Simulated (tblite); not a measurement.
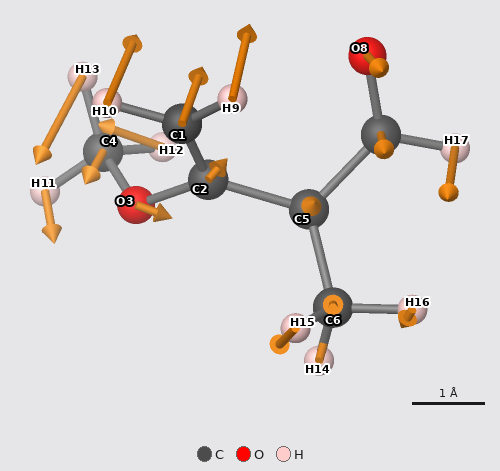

This is a relaxation of C6H9O2 (multiplicity 2). The starting structure is drawn; orange arrows show the displacements, at their true length. The two geometries are superimposed by the best rigid fit.

Style: ball-and-stick. Shown at a tilt.

These are results of tblite 0.8.0, GFN2-xTB geometry optimisation, gas phase, not measurements. 

Q: Atoms of which element are displaced furthest, and by how much?

A: Hydrogen: up to 1.75 Å, against 1.26 Å for carbon.

Q: What did the optimiser do to the structure, and how much energy did it gain?

A: The largest moves after the best rigid fit, 1.75 Å, are those of H atoms. By element the largest moves are H 1.75 Å, C 1.26 Å, O 0.99 Å. Among the contacts that change: C–C 1.474 → 1.428 Å, C–H 1.133 → 1.095 Å, C–O 1.379 → 1.407 Å, C–C 1.332 → 1.360 Å. Among the angles between lasting bonds that change: O–C–C 122.8° → 112.6°, C–O–C 127.0° → 118.6°, C–C–O 116.0° → 124.0°. Among other motions, groups turn about C–O by about 85°. After 173 geometry steps the energy has fallen by 32.1 kcal/mol.

Cost: the GFN2-xTB geometry optimisation behind this (17 atoms in its input) took 1.1 s (wall time) on one thread of Arm Neoverse V1, with a peak memory of 0.18 GiB. The host was shared with other jobs, which can slow a run.
